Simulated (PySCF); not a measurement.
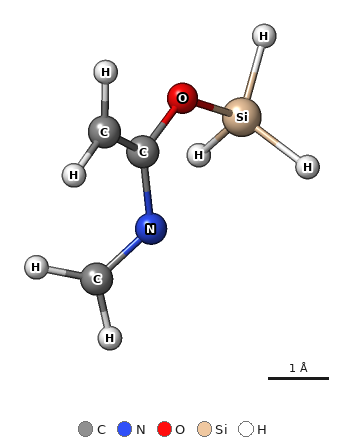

Fig. 1: The structure as given in the input (ball-and-stick view, seen at a tilt). Bond lengths as drawn: C–C 1.33 Å, C–H 1.07 to 1.09 Å, C–N 1.26 to 1.39 Å, C–O 1.34 Å, H–Si 1.46 Å and O–Si 1.64 Å.

C3H7NOSi: excited-state calculation

System: C3H7NOSi.
Method: TDA PBE0/def2-SVPD, vertical, gas phase, core orbitals frozen in the response (PySCF 2.14.0).

The geometry comes from this level: GFN2-xTB. It belongs to a series of runs on one base structure; here: PBE0/def2-SVPD; 3 states, TDA; grid level 3.

## The input
```
{"job": {"kind": "uv", "xc": "PBE0", "basis": "def2-SVPD", "nstates": 3, "ntriplets": 2, "tda": true, "grid": 3}, "charge": 0, "multiplicity": 1}
C     -1.641346    -1.035366     0.768284
N     -0.584694    -0.359512     0.709976
C     -0.279722     0.502887    -0.333886
C     -1.158134     1.321955    -0.916634
O      1.022735     0.530448    -0.648207
Si     2.222357    -0.262157     0.138081
H     -2.406311    -1.057954    -0.010806
H     -1.805880    -1.643704     1.645863
H     -0.834034     2.041027    -1.644898
H     -2.195880     1.312679    -0.641597
H      3.332869     0.193992    -0.686340
H      2.020667    -1.710306     0.071416
H      2.302985     0.166497     1.531021
```

The first line tells a small driver script what to run in PySCF; the rest is the geometry in Å.

Machine: 1 CPU thread, shared host.

Launched with:
```bash
OMP_NUM_THREADS=1 python <driver script> task.json out
```

## The program's output
```
coarse grid: 11376 points
cycle   1  E = -537.1415998344  dE =  8.096e-01  |g| = 6.404e-01  |ddm| = 5.313e+00
cycle   2  E = -537.0366366612  dE =  1.050e-01  |g| = 9.639e-01  |ddm| = 1.929e+00
cycle   3  E = -537.2247382745  dE = -1.881e-01  |g| = 8.720e-02  |ddm| = 1.165e+00
cycle   4  E = -537.2259325703  dE = -1.194e-03  |g| = 4.782e-02  |ddm| = 1.875e-01
cycle   5  E = -537.2264293368  dE = -4.968e-04  |g| = 1.598e-02  |ddm| = 6.992e-02
cycle   6  E = -537.2264963884  dE = -6.705e-05  |g| = 3.791e-03  |ddm| = 2.869e-02
cycle   7  E = -537.2264990739  dE = -2.685e-06  |g| = 1.381e-03  |ddm| = 7.572e-03
final grid: 158176 points
cycle   8  E = -537.2999353430  dE = -1.553e-05  |g| = 9.699e-03  |ddm| = 9.088e-02
cycle   9  E = -537.2999023369  dE =  3.301e-05  |g| = 1.614e-02  |ddm| = 3.163e-02
cycle  10  E = -537.2999544448  dE = -5.211e-05  |g| = 1.263e-03  |ddm| = 2.021e-02
cycle  11  E = -537.2999548220  dE = -3.773e-07  |g| = 2.895e-04  |ddm| = 1.725e-03
cycle  12  E = -537.2999548380  dE = -1.595e-08  |g| = 1.202e-04  |ddm| = 5.227e-04
cycle  13  E = -537.2999548411  dE = -3.170e-09  |g| = 3.269e-05  |ddm| = 2.095e-04
cycle  14  E = -537.2999548414  dE = -2.296e-10  |g| = 1.322e-05  |ddm| = 5.912e-05
```

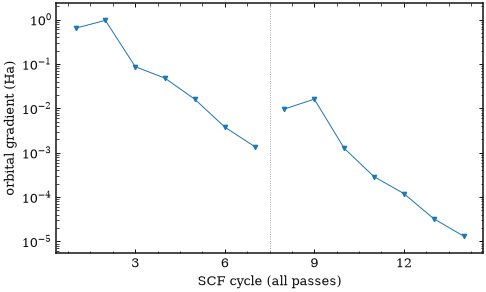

Fig. 2: Convergence of the self-consistent field: orbital gradient against the SCF cycle. The dotted line marks the change from a coarse to the final integration grid. The first 7 cycles use a coarse grid, the final grid takes over at cycle 8, and the field converges after 14 cycles in all.

```
converged SCF energy = -537.2999548414

Static polarisability (au): isotropic 76.467, principal 55.521 85.269 88.612

Singlet excitations
state   eV       nm        f      main configurations
  1   4.2768    289.9   0.08359   H->L 0.77, H-1->L 0.17
  2   4.9636    249.8   0.02906   H-1->L 0.80, H->L 0.16
  3   6.0217    205.9   0.00671   H->L+1 0.97

Triplet excitations (Tamm-Dancoff, eV): 2.9082 4.0879
```

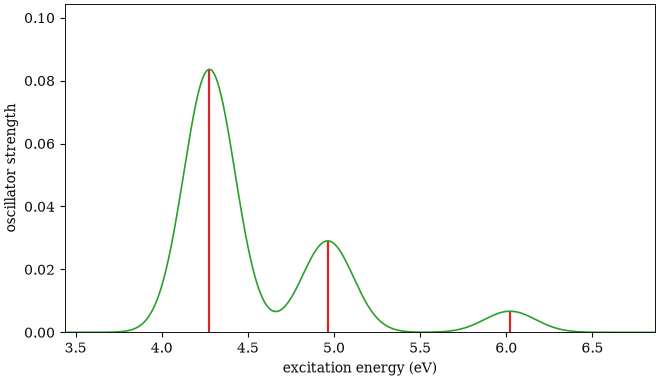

Fig. 3: Computed excitations as sticks (degenerate states added up, dark ones marked on the axis), with a Gaussian envelope of 0.35 eV full width at half maximum, scaled to the tallest. Of the 3 states the lowest lies at 4.28 eV (f = 0.084); the strongest line is at 4.28 eV, or 290 nm (f = 0.084).

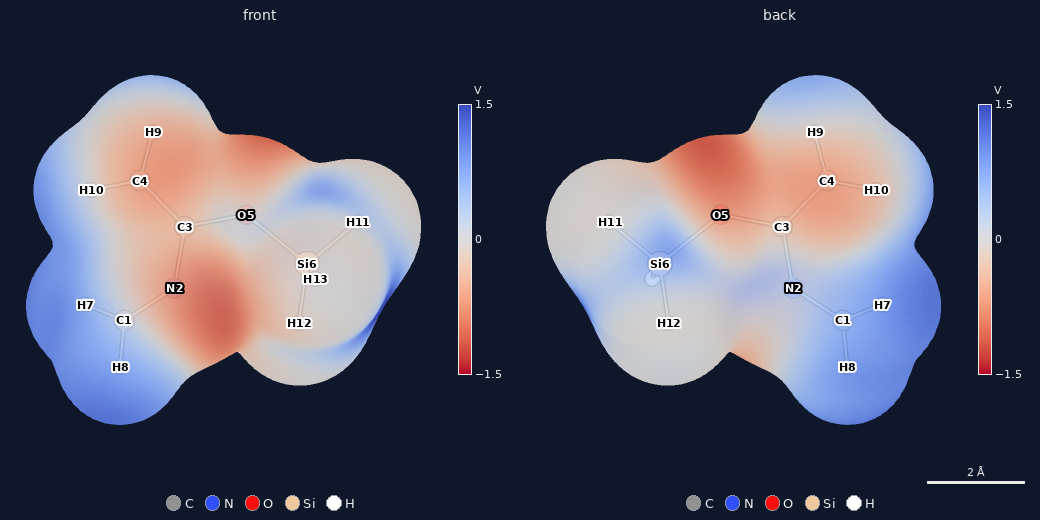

Fig. 4: The electrostatic potential painted on the density surface at 0.002 e/bohr³, seen face on and from behind; red is negative and blue positive. Its dipole moment is 1.95 D.

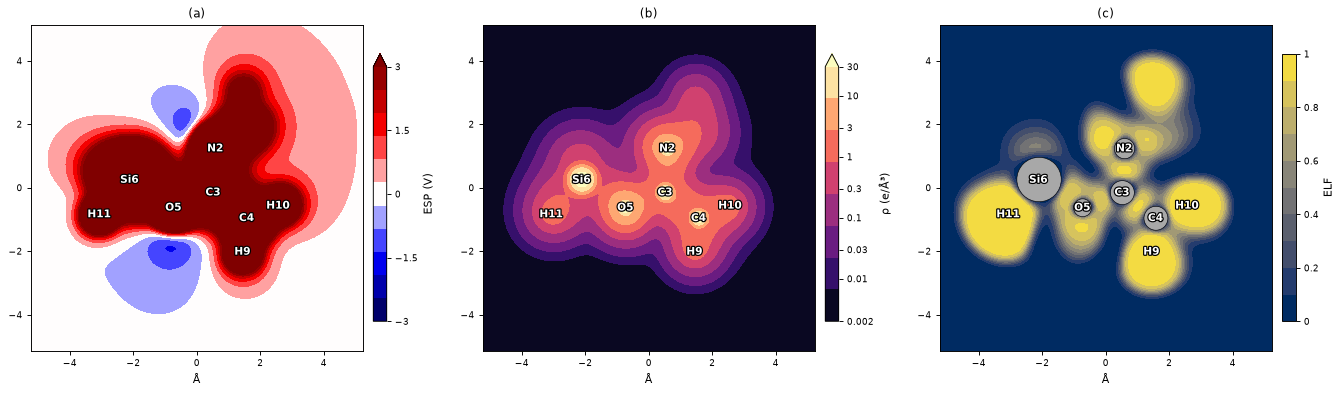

Fig. 5: (a) molecular electrostatic potential; (b) total electron density; (c) electron localisation function on the plane of atoms N2, C3 and O5. Grey discs, where drawn, cover atomic cores. Atoms in the plane: N, C, O, Si and H. Si–O (1.64 Å): ρ is about 1.1 e/Å³ halfway; the ELF peaks at about 0.90 between the atoms (a shared but strongly polarised pair).

## Summary

```json
{"quantity": "outcome", "value": "converged"}
{"quantity": "total energy", "value": "−537.299955 hartree"}
{"quantity": "HOMO", "value": "−6.65 eV"}
{"quantity": "LUMO", "value": "−1.51 eV"}
{"quantity": "dipole moment", "value": "1.95 D"}
{"quantity": "mean polarisability", "value": "76.47 a.u."}
{"quantity": "lowest singlet excitation", "value": "4.28 eV"}
{"quantity": "wall time", "value": "25 s"}
{"quantity": "peak memory", "value": "0.72 GiB"}
```

Settings chosen away from the usual ones: PBE0/def2-SVPD; 3 states, TDA; grid level 3.

Hardware: one thread of Arm Neoverse V1. The machine was shared with other jobs.
